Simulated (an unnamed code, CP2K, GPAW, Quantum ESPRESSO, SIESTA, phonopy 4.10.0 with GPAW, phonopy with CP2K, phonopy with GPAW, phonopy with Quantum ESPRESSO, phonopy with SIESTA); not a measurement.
System: ScB, space group Pm-3m.

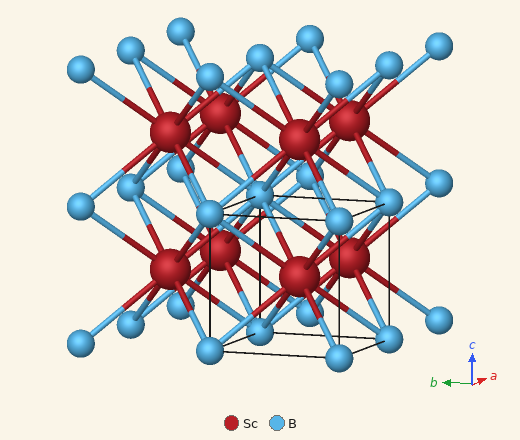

The structure (scandium red, boron blue). 2×2×2 cells are drawn. Some periodic images of atoms are drawn too.

```
Sc B
1.0
     2.90183    0.00000    0.00000
     0.00000    2.90183    0.00000
     0.00000    0.00000    2.90183
Sc B
1 1
Direct
  0.50000 0.50000 0.50000
  0.00000 0.00000 0.00000
```

Computed with phonopy 4.10.0 with GPAW 26.7.0: DFT LDA, scalar-relativistic, plane waves, GPAW PAW setups. Run with cutoff 650 eV, smearing width 0.1 eV, 14×14×14 k-mesh, own relaxed cell on, 1×1×1 supercell, displacement 0.01 Å, n displaced cells 2.

No LO-TO term; unit eigenvectors of the mass-weighted matrix.

Q: Give the vibrational modes at Γ at this level of theory.

2 atoms give 6 modes, of which three are translations at zero and 3 are optical. In the optical mode the centre of mass rests, so B takes the share M(Sc)/(M(B) + M(Sc)) = 81 % of the kinetic energy. The highest mode in this list at Γ lies at 361.1 cm⁻¹.

The modes at Γ (shares of kinetic energy by element, %):

```csv
mode,frequency (cm⁻¹),symmetry,Sc %,B %
1,0.0,T1u,81,19
2,0.0,T1u,81,19
3,0.0,T1u,81,19
4,361.1,T1u,19,81
5,361.1,T1u,19,81
6,361.1,T1u,19,81
```

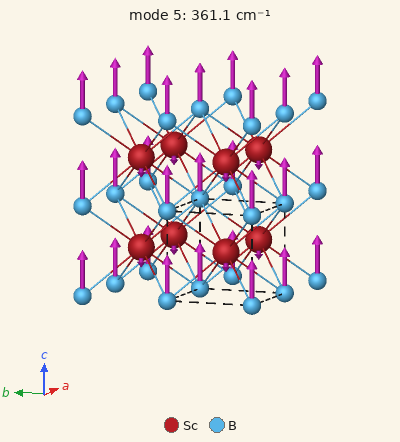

Displacement patterns of mode 5 at Γ; arrows are exaggerated. 2×2×2 cells are drawn.

The run (GPAW, forces on displaced supercells, LDA, ScB, 2 atoms, k-mesh 14×14×14, supercell 1×1×1) took 2.1 min on 4 MPI ranks of Intel Xeon at 2.50GHz (Skylake/Cascade Lake), shared host.

[Host names and launcher messages were left out of these logs when they were recorded.]

[Logs are printed without paths, hosts, clocks, repeated set-up lines and the standing remarks that a program may print on its own settings, such as how far it seeks lower states.]

[Hosts, paths, dates, database ids (printed as entryN), source tags and the programs' standing remarks are cut or masked in the printed files.]

[This study's Quantum ESPRESSO runs used version 7.5.]
